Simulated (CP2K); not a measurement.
# C2H7AlOS (SMILES OCS[CH2][AlH2]): AM1

Aim: the energy change on altering one bond length of C2H7AlOS at AM1, from 2 runs. The job is set up through an ASE script.

The calculation is run with CP2K 2026.2.

1 further run of the same task is left out (set aside as unsound or not needed).

### Step 1. The molecule

The species is C2H7AlOS (12 atoms), meant as a singlet with charge 0. As SMILES, `OCS[CH2][AlH2]`. Geometry: a rough force-field guess. This is one conformer, not always the lowest.

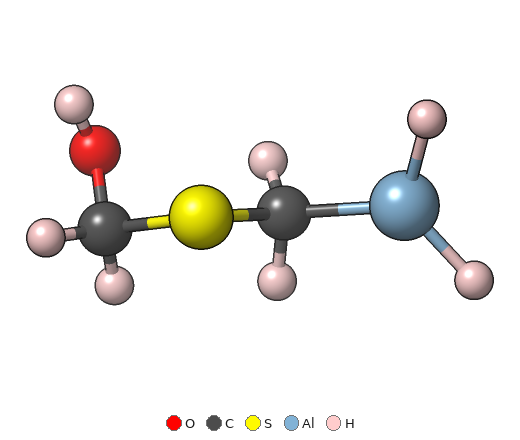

The structure, seen from a chosen angle (oxygen red, carbon dark grey, sulfur yellow, aluminium light blue, hydrogen pink).

### Step 2. Energy and forces at AM1

File molecule.xyz:

```xyz
12

O     -0.049700     1.972300     1.265700
C     -1.010500     0.951900     1.331500
S     -0.204900    -0.626200     0.952300
C      0.196700    -0.245700    -0.796100
Al     1.053600    -1.809000    -1.651700
H      0.525900     1.922900     2.016100
H     -1.805800     1.125600     0.614100
H     -1.411400     0.922700     2.344600
H      0.769900     0.659000    -0.851800
H     -0.839300    -0.090900    -1.293500
H      2.463500    -2.272200    -1.059900
H      0.388900    -2.565600    -2.837300
```

File calc.py:

```python
import numpy as np
from ase.io import read
from ase.calculators.cp2k import CP2K

atoms = read("molecule.xyz")
atoms.set_cell([12.3, 12.5, 13.2])
atoms.center()
inp = """
&FORCE_EVAL
  METHOD Quickstep
  &DFT
    CHARGE 0
    MULTIPLICITY 1
    &QS
      METHOD AM1
      EPS_DEFAULT 1.0E-10
      &SE
        &COULOMB
          CUTOFF [angstrom] 50
          RC_RANGE [angstrom] 0
        &END COULOMB
        &EXCHANGE
          CUTOFF [angstrom] 50
          RC_RANGE [angstrom] 0
        &END EXCHANGE
      &END SE
    &END QS
    &POISSON
      PERIODIC NONE
      POISSON_SOLVER ANALYTIC
    &END POISSON
    &SCF
      SCF_GUESS ATOMIC
      EPS_SCF 1.0E-07
      MAX_SCF 50
      &OT ON
        MINIMIZER CG
        PRECONDITIONER FULL_ALL
      &END OT
      &OUTER_SCF
        EPS_SCF 1.0E-07
        MAX_SCF 8
      &END OUTER_SCF
    &END SCF
    ! extra output
    &PRINT
      &MOMENTS
        PERIODIC F
        REFERENCE COM
        MAX_MOMENT 1
      &END MOMENTS
      &MO_CUBES
        NLUMO 3
        NHOMO -1
        WRITE_CUBE F
      &END MO_CUBES
      &HIRSHFELD OFF
      &END HIRSHFELD
    &END PRINT
  &END DFT
  ! structure
  &SUBSYS
  &END SUBSYS
&END FORCE_EVAL
"""
calc = CP2K(command="cp2k.psmp -s", label="run", inp=inp, basis_set=None, basis_set_file=None, potential_file=None, pseudo_potential=None, xc=None, cutoff=None, max_scf=None, charge=None, uks=False,
            force_eval_method=None, print_level="LOW", poisson_solver=None, stress_tensor=False)
atoms.calc = calc
e = atoms.get_potential_energy()
f = atoms.get_forces()
print(f"energy = {e:.6f} eV")
print("forces (eV/angstrom):")
for s, v in zip(atoms.get_chemical_symbols(), f):
    print(f"{s:2s} {v[0]:10.5f} {v[1]:10.5f} {v[2]:10.5f}")
```

Command:

```bash
$ OMP_NUM_THREADS=1 python calc.py
```

The program printed:

```text
energy = -916.349867 eV
forces (eV/angstrom):
O    -0.62373    0.97284   -1.32804
C     1.56171   -0.66715    0.57763
S     0.19280    0.21976   -1.22388
C    -1.60795   -2.96569   -0.42364
Al    0.20076    0.55381    0.86453
H     0.37584   -0.30824    0.69369
H    -0.51541    0.54660   -0.83445
H    -0.55607   -0.46706    0.93427
H     0.73706    0.79036   -0.11154
H     1.38992   -0.13690    0.40690
H    -1.77073    0.58670   -0.76918
H     0.61580    0.87497    1.21371
```

run.out:

```text
CP2K| version string:                                       CP2K version 2026.2
 CP2K| Input file name                                                   run.inp

 GLOBAL| Basis set file name                                           BASIS_SET
 GLOBAL| Potential file name                                           POTENTIAL
 GLOBAL| Coordinate file name                                      __STD_INPUT__
 GLOBAL| Method name                                                        CP2K
 GLOBAL| Project name                                                        run
 GLOBAL| Run type                                                   ENERGY_FORCE
 GLOBAL| FFT library                                                       FFTW3
 GLOBAL| Diagonalization library                                       ScaLAPACK
 GLOBAL| Global print level                                                  LOW
 GLOBAL| Total number of message passing processes                             1
 GLOBAL| Number of threads for this process                                    1
 GLOBAL| CPU model name                                                  UNKNOWN

 GENERATE|  Preliminary Number of Bonds generated:                             0
 GENERATE|  Achieved consistency in connectivity generation.

[... 3 lines left out ...]
 *** WARNING in qs_kind_types.F:2264 :: Information provided in the input ***
[... 5 lines left out ...]
 *** WARNING in qs_kind_types.F:2264 :: Information provided in the input ***
[... 69 lines left out ...]
  Step     Update method      Time    Convergence         Total energy    Change
[... 17 lines left out ...]
  Heat of formation [kcal/mol]:                               -26.40823046834095
[... 12 lines left out ...]
  Step     Update method      Time    Convergence         Total energy    Change
[... 14 lines left out ...]
  Total energy [eV]:                                         -916.34986725461988
[... 4 lines left out ...]
  outer SCF iter =    2 RMS gradient =   0.90E-07 energy =        -33.6752394544
[... 2 lines left out ...]
 SE_DIPOLE| Dipole type                                             non-periodic
[... 1 line left out ...]
 SE_DIPOLE| Moment [Debye]          0.51138763      -0.59186543       0.20764864
[... 2 lines left out ...]
 *** WARNING in qs_scf_post_se.F:140 :: Printing of MO cube files not ***
[... 28 lines left out ...]
 -------------------------------------------------------------------------------
```

Run time: 1.4 s. Hardware: 1 thread of Arm Neoverse V1, shared host.

### Step 3. The distorted shape

File molecule.xyz:

```xyz
12

O     -0.393612     1.429493     1.299119
C     -1.354412     0.409093     1.364919
S     -0.548812    -1.169007     0.985719
C     -0.147212    -0.788507    -0.762681
Al     0.709688    -2.351807    -1.618281
H      0.181988     1.380093     2.049519
H     -2.149712     0.582793     0.647519
H     -1.755312     0.379893     2.378019
H      0.769900     0.659000    -0.851800
H     -1.183212    -0.633707    -1.260081
H      2.119588    -2.815007    -1.026481
H      0.044988    -3.108407    -2.803881
```

File calc.py:

```python
import numpy as np
from ase.io import read
from ase.calculators.cp2k import CP2K

atoms = read("molecule.xyz")
atoms.set_cell([12.3, 12.5, 13.2])
atoms.center()
template = """
&FORCE_EVAL
 METHOD QUICKSTEP
 &DFT
  &QS
   METHOD AM1
   EPS_DEFAULT 1.0E-10
   &SE
    &COULOMB
     CUTOFF [angstrom] 50
     RC_RANGE [angstrom] 0
    &END COULOMB
    &EXCHANGE
     CUTOFF [angstrom] 50
     RC_RANGE [angstrom] 0
    &END EXCHANGE
   &END SE
  &END QS
  &POISSON
   PERIODIC NONE
   POISSON_SOLVER ANALYTIC
  &END POISSON
  &SCF
   SCF_GUESS ATOMIC
   EPS_SCF 1.0E-07
   MAX_SCF 50
   &OT
    MINIMIZER CG
    PRECONDITIONER FULL_ALL
   &END OT
   &OUTER_SCF
    EPS_SCF 1.0E-07
    MAX_SCF 8
   &END OUTER_SCF
  &END SCF
  &PRINT
   &MOMENTS
    PERIODIC F
    REFERENCE COM
    MAX_MOMENT 1
   &END MOMENTS
   &MO_CUBES
    NLUMO 3
    NHOMO -1
    WRITE_CUBE F
   &END MO_CUBES
   &HIRSHFELD OFF
   &END HIRSHFELD
  &END PRINT
 &END DFT
 &SUBSYS
 &END SUBSYS
&END FORCE_EVAL
"""
calc = CP2K(command="cp2k.psmp -s", label="mol", inp=template, basis_set=None, basis_set_file=None, potential_file=None, pseudo_potential=None, xc=None, cutoff=None, max_scf=None, charge=None, uks=False,
            force_eval_method=None, print_level="LOW", poisson_solver=None, stress_tensor=False)
atoms.calc = calc
e = atoms.get_potential_energy()
f = atoms.get_forces()
print(f"energy = {e:.6f} eV")
print("forces (eV/angstrom):")
for s, v in zip(atoms.get_chemical_symbols(), f):
    print(f"{s:2s} {v[0]:10.5f} {v[1]:10.5f} {v[2]:10.5f}")
```

Command:

```bash
$ OMP_NUM_THREADS=1 python calc.py
```

The program printed:

```text
energy = -913.556501 eV
forces (eV/angstrom):
O    -0.59560    0.97415   -1.35496
C     1.53522   -0.67099    0.59915
S     0.48406    0.61766   -1.71327
C     1.36349    1.30617   -0.58505
Al    0.26082    1.02735    1.00491
H     0.37695   -0.31541    0.69274
H    -0.51290    0.54656   -0.83662
H    -0.55654   -0.45164    0.93459
H    -3.09106   -4.84686    0.31089
H     1.89790    0.34988    0.51104
H    -1.77078    0.56977   -0.76776
H     0.60844    0.89337    1.20435
```

mol.out:

```text
CP2K| version string:                                       CP2K version 2026.2
 CP2K| Input file name                                                   mol.inp

 GLOBAL| Basis set file name                                           BASIS_SET
 GLOBAL| Potential file name                                           POTENTIAL
 GLOBAL| Coordinate file name                                      __STD_INPUT__
 GLOBAL| Method name                                                        CP2K
 GLOBAL| Project name                                                        mol
 GLOBAL| Run type                                                   ENERGY_FORCE
 GLOBAL| FFT library                                                       FFTW3
 GLOBAL| Diagonalization library                                       ScaLAPACK
 GLOBAL| Global print level                                                  LOW
 GLOBAL| Total number of message passing processes                             1
 GLOBAL| Number of threads for this process                                    1
 GLOBAL| CPU model name                                                  UNKNOWN

 GENERATE|  Preliminary Number of Bonds generated:                             0
 GENERATE|  Achieved consistency in connectivity generation.

[... 3 lines left out ...]
 *** WARNING in qs_kind_types.F:2264 :: Information provided in the input ***
[... 5 lines left out ...]
 *** WARNING in qs_kind_types.F:2264 :: Information provided in the input ***
[... 69 lines left out ...]
  Step     Update method      Time    Convergence         Total energy    Change
[... 17 lines left out ...]
  Heat of formation [kcal/mol]:                                38.00823687603077
[... 12 lines left out ...]
  Step     Update method      Time    Convergence         Total energy    Change
[... 14 lines left out ...]
  Total energy [eV]:                                         -913.55650050252132
[... 4 lines left out ...]
  outer SCF iter =    2 RMS gradient =   0.34E-07 energy =        -33.5725851106
[... 2 lines left out ...]
 SE_DIPOLE| Dipole type                                             non-periodic
[... 1 line left out ...]
 SE_DIPOLE| Moment [Debye]          0.43636731      -0.91098804       0.12665563
[... 2 lines left out ...]
 *** WARNING in qs_scf_post_se.F:140 :: Printing of MO cube files not ***
[... 28 lines left out ...]
 -------------------------------------------------------------------------------
```

Wall time 1.4 s (1 thread of Arm Neoverse V1, shared host).

### Step 4. Outcome

Level: AM1.

```
                                                         quantity           value
                                        first shape: total energy    -33.67524 Eh
                                       first shape: dipole moment          0.81 D
                                   first shape: heat of formation  -26.4 kcal/mol
                                    distorted shape: total energy    -33.57259 Eh
                                   distorted shape: dipole moment          1.02 D
                               distorted shape: heat of formation   38.0 kcal/mol
energy change with the C4–H9 bond stretched from 1.072 to 1.716 Å        2.793 eV
```

What this shows: With the C4–H9 bond stretched from 1.072 to 1.716 Å the energy rises by 2.79 eV (270 kJ/mol). The first shape isn't relaxed at this level, so the change isn't measured from a minimum.
